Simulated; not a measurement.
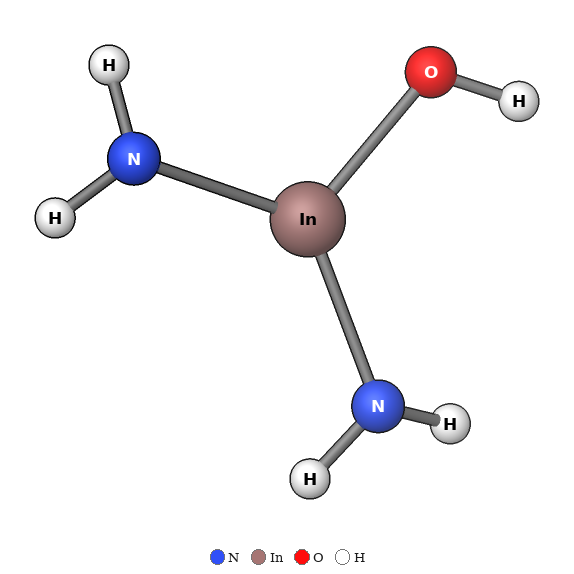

Rendered structure (ball-and-stick style).

Computed geometry: PBE0-D4/def2-TZVP optimisation.

Question: Which formula does it have?

Answer: H5InN2O, 9 atoms: 5 hydrogen, 1 indium, 2 nitrogen and 1 oxygen.

Question: How many sets of symmetry-equivalent atoms are there?

Answer: 9: 1 N, 1 In, 1 N, 1 O, 1 H, 1 H, 1 H, 1 H, 1 H.

Question: Write the SMILES.

Answer: [NH2][In]([NH2])[OH]

Question: Give the symmetry (Schoenflies symbol).

Answer: C1.

Question: How many bonds of each kind are drawn?

Answer: 4 N–H, 2 In–N, 1 In–O, 1 O–H.

More results for the same structure follow; atom numbers are the same in all pictures, views and colours differ.

## Geometry

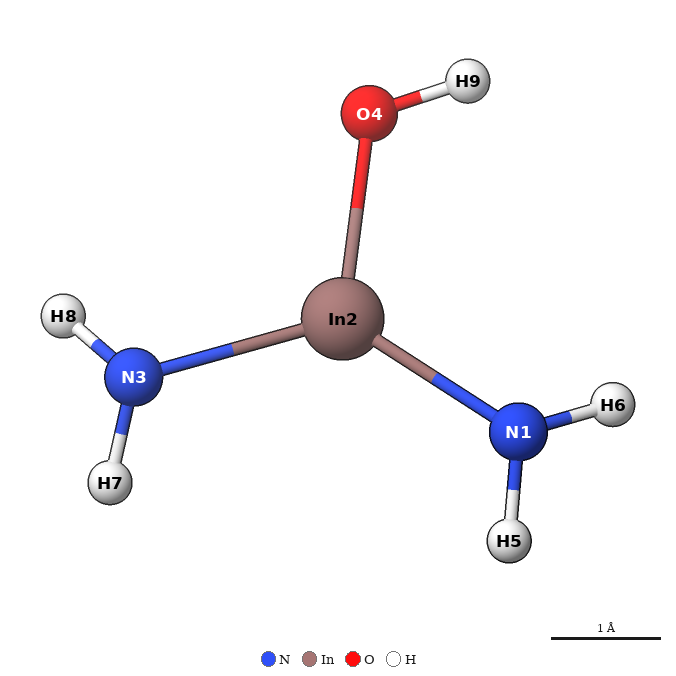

Atoms carry their numbers in the input.

Estimate the angles In2–N1–H5, In2–N1–H6, N1–In2–N3, N1–In2–O4, N3–In2–O4, In2–N3–H7, In2–N3–H8, In2–O4–H9.

| angle | degrees |
| --- | --- |
| In2–N1–H5 | 116.2 |
| In2–N1–H6 | 115.5 |
| N1–In2–N3 | 126.9 |
| N1–In2–O4 | 118.4 |
| N3–In2–O4 | 113.7 |
| In2–N3–H7 | 116.8 |
| In2–N3–H8 | 114.4 |
| In2–O4–H9 | 113.4 |

## Vibrations

Harmonic vibrations computed with RKS PBE0-D4/def2-TZVP, core potentials on In at a stationary point of the same level.

Question: List the wavenumbers.

Answer: 21 modes: 111, 126, 148, 198, 262, 267, 430, 452, 591, 603, 625, 750, 808, 816, 1553, 1563, 3560, 3563, 3660, 3664, 3901 cm⁻¹.

## Charges

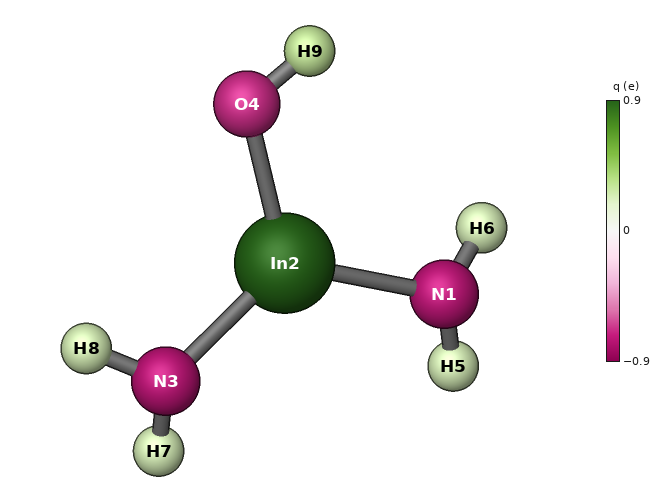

Atoms are coloured by their Mulliken charges. Level of theory: RKS PBE0-D4/def2-TZVP, core potentials on In.

Question: Which atom carries the highest charge (most positive or least negative)?

Answer: In2 (0.90 e).

Question: And the lowest?

Answer: N1, N3 (−0.74 e).

List the Mulliken charges.

```json
{"atom": "N1", "value (e)": "−0.74"}
{"atom": "In2", "value (e)": "0.90"}
{"atom": "N3", "value (e)": "−0.74"}
{"atom": "O4", "value (e)": "−0.68"}
{"atom": "H5", "value (e)": "0.24"}
{"atom": "H6", "value (e)": "0.24"}
{"atom": "H7", "value (e)": "0.23"}
{"atom": "H8", "value (e)": "0.25"}
{"atom": "H9", "value (e)": "0.30"}
```

## Electronic properties

Method: RKS PBE0-D4/def2-TZVPP, core potentials on In.

Predict the main results.

- HOMO energy (Kohn–Sham orbital): −7.07 eV
- LUMO energy (Kohn–Sham orbital): −1.05 eV
- HOMO–LUMO gap: 6.02 eV
- dispersion correction: −11.8 kJ/mol

Mulliken values depend strongly on the basis set and can even reverse the polarity of a bond.

Timing: 3 timed runs behind this (inputs of 9 atoms) took 6.5 s to 7.2 min of wall time each, on 4 threads of AMD EPYC. Among them: PBE0-D4/def2-TZVPP single point, 11 s; PBE0-D4/def2-TZVP vibrational analysis, 7.2 min. Launch command: `dft run in.yaml --threads 4 --pin off --events-out ev --progress --plain --max-ram 10444MiB`. Each time covers all that its run computed. The hosts were shared, and the program was a development build.
